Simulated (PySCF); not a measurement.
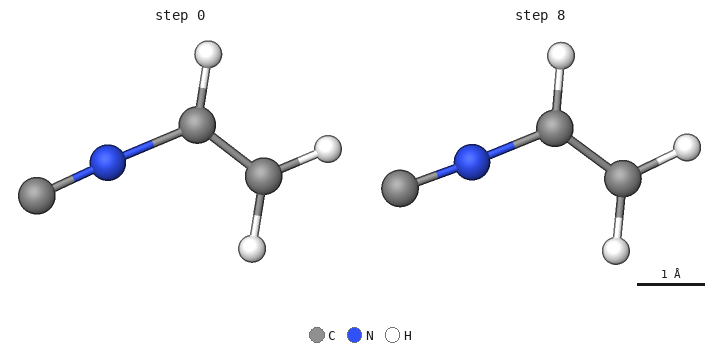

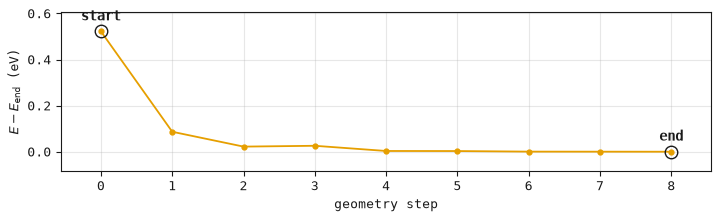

First and last geometry of a relaxation of C3H3N, with the history of the run. The picture is a ball-and-stick view, seen at a tilt.

The start comes from MMFF94s. Its atoms were then displaced at random by about 0.03 Å.

These are results of PBE0-D3(BJ)/def2-SVP geometry optimisation, gas phase in PySCF, not measurements. 

**Read the history and describe the run.**

It converged. The energy falls by 0.522 eV in 8 geometry steps. The atom that moves furthest after the best rigid fit is a C atom (0.12 Å). Largest moves by element: C 0.12 Å, H 0.11 Å, N 0.07 Å. Some distances before and after: C–N 1.491 → 1.372 Å, C–C 1.283 → 1.335 Å, C–N 1.215 → 1.177 Å, C–H 1.118 → 1.092 Å. Bond angles that change, for instance: N–C–H 117.4° → 114.5°, H–C–H 116.0° → 118.8°, N–C–C 121.2° → 123.4°.

```json
{"step": "0", "E − E(0), eV": "0.0000"}
{"step": "1", "E − E(0), eV": "-0.4354"}
{"step": "2", "E − E(0), eV": "-0.4999"}
{"step": "3", "E − E(0), eV": "-0.4963"}
{"step": "4", "E − E(0), eV": "-0.5188"}
{"step": "5", "E − E(0), eV": "-0.5191"}
{"step": "6", "E − E(0), eV": "-0.5216"}
{"step": "7", "E − E(0), eV": "-0.5218"}
{"step": "8", "E − E(0), eV": "-0.5221"}
```

Time and hardware: the PBE0-D3(BJ)/def2-SVP geometry optimisation behind this (7 atoms in its input) took 11 s of wall time on one thread of Arm Neoverse V1, with a peak memory of 0.3 GiB. The host was shared, so the time is rough.
